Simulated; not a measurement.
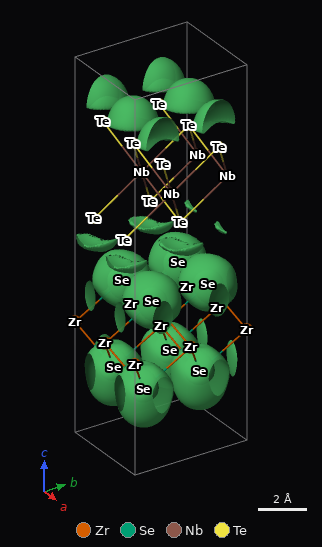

Figure 1: ZrNbTe$_{2}$Se$_{2}$ (slab). Isosurface of the electron localisation function at 0.7 (green), seen slightly off an axis. Core shells and regions of very low density are left out. Sticks mark near contacts.

A point of a scan over the structure, not its minimum; computed without spin polarisation; PAW files of the earlier set (soft_1).

Theory: DFT PBE+D3(BJ), scalar-relativistic, plane waves, PAW.

Core electrons are frozen (PAW), and the valence fields are smoothed inside the atomic spheres.

What do the ELF domains correspond to?

Answer. The surface consists of two lobes on Te, pointing away from the bonds (lone pairs) and two regions wrapped around Se (the valence shell of each), counted in one cell of 6 atoms. Counts are for one cell; the picture repeats the cell along the surface.

Values along the shortest contacts:
Zr–Se (2.67 Å): the ELF is about 0.45 at the midpoint. Nb–Te (2.80 Å): the ELF is about 0.50 at the midpoint.

Timing: a run of the PBE+D3(BJ) relaxation behind this (6 atoms in its input) took 99 s of wall time on one thread of Intel Xeon 6975P-C (Granite Rapids), with a peak memory of 0.72 GiB. The host was shared, so the time is rough. The program was a development build.
